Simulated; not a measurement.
## Electronic structure of GaH7O2Si2 in real space

The calculation's input:

```
crystal:
  periodic: [false, false, false]
  atoms:
    - {symbol: Si, position_ang: [-1.781611, 0.249678, 1.103739]}
    - {symbol: O, position_ang: [-0.885652, -1.115414, 1.086968]}
    - {symbol: Ga, position_ang: [0.647539, -1.751539, 0.466688]}
    - {symbol: O, position_ang: [1.548543, -0.672394, -0.612490]}
    - {symbol: Si, position_ang: [1.407118, 0.764818, -1.374613]}
    - {symbol: H, position_ang: [-0.914096, 1.461678, 1.110936]}
    - {symbol: H, position_ang: [-2.666782, 0.312396, -0.090358]}
    - {symbol: H, position_ang: [-2.621742, 0.257257, 2.329704]}
    - {symbol: H, position_ang: [1.163672, -3.150967, 0.840734]}
    - {symbol: H, position_ang: [1.925854, 1.864843, -0.517936]}
    - {symbol: H, position_ang: [2.192668, 0.720774, -2.635407]}
    - {symbol: H, position_ang: [-0.015513, 1.058870, -1.707956]}
basis:
  gaussian: {orbitals: def2-TZVPP}
hamiltonian: {xc: pbe0, dispersion: d4}
output: {orbitals: {seedname: orbitals}}
```

Run with:

```sh
dft run in.yaml --threads 4 --pin off --events-out ev --progress --plain --max-ram 10444MiB
```

Geometry: PBE0-D4/def2-TZVP.

Method: RKS PBE0-D4/def2-TZVPP.

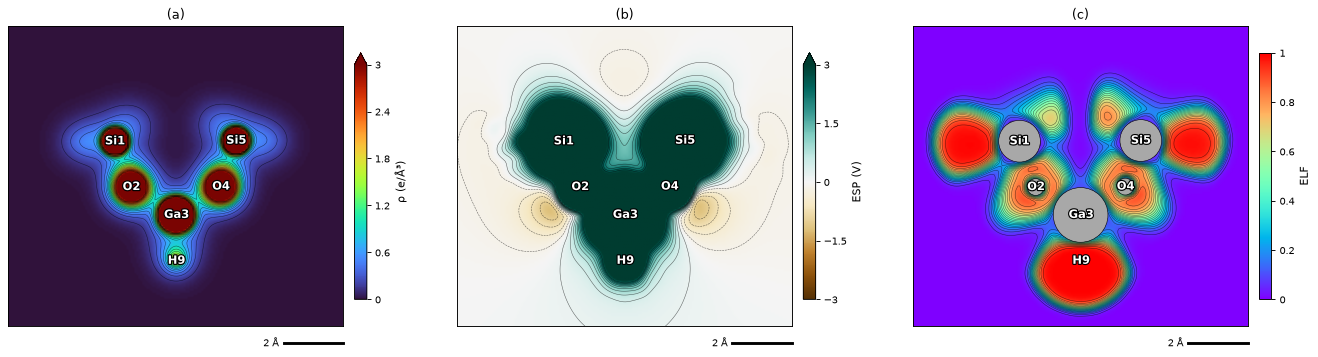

Figure 1. (a) electron density; (b) electrostatic potential; (c) ELF on the plane of atoms O2, Ga3 and H9. Grey discs cover the atomic cores in the ELF map.

Describe what can be read from this map.

- Atoms in the plane: Si, O, Ga and H.
- Si–O (1.63 Å): ρ is about 1.2 e/Å³ halfway; the ELF peaks at about 0.85 between the atoms; a polar covalent bond.
- Ga–O (1.77 Å): ρ is about 0.91 e/Å³ halfway; the ELF peaks at about 0.85 in the valence shell of O, 0.6 Å from its nucleus, and is about 0.20 at the midpoint.
- Ga–H (1.54 Å): ρ is about 1.1 e/Å³ halfway; the ELF climbs to about 1 towards the hydrogen.
- The ELF also peaks beside O2 and O4, away from the bonds: lone-pair regions.
- In this plane, outside the dense part of the molecule, the potential is most negative (−1.2 V) near O2.

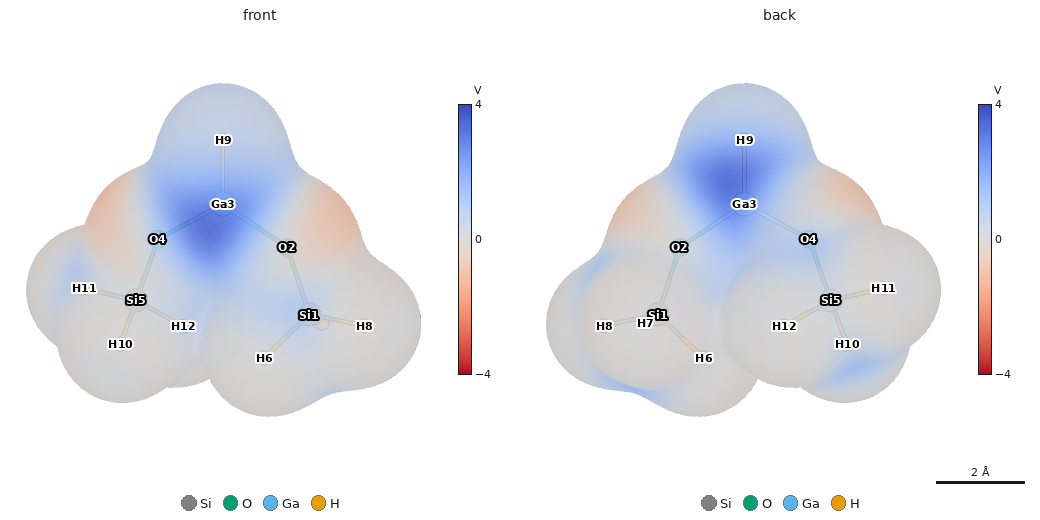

Figure 2. The molecular electrostatic potential painted on the density surface at 0.002 e/bohr³, seen from the front and from behind; red is negative and blue positive.

Which sites attract a positive test charge, and which a negative one?

A positive charge is drawn to the negative regions and a negative charge to the positive ones. The most negative region (about −0.9 V) lies over O2 and O4, the most positive (about +3.3 V) over Ga3.

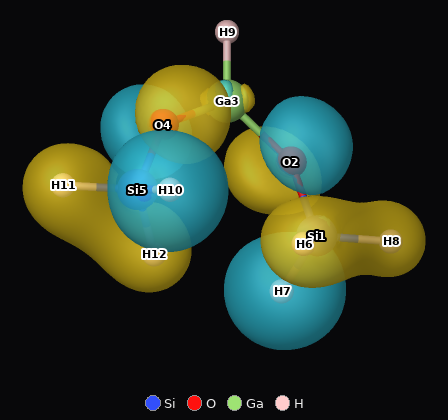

Figure 3. The HOMO−1 at ±0.06 Å⁻³ᐟ² (yellow and cyan are the two phases), seen at a tilt.

Where does this orbital lie, and at what energy?

Its weight (Hirshfeld) is mainly on O4 (about 20 %), O2 (about 20 %), Si5 (about 10 %), Si1 (about 10 %), H10 (about 10 %) and H7 (about 10 %). Its energy is −8.57 eV.

Time and hardware: the PBE0-D4/def2-TZVPP single point behind this (12 atoms in its input) took 6.5 s of wall time on 4 threads of Arm Neoverse V1. The host was shared, so the time is rough. The program was a development build.
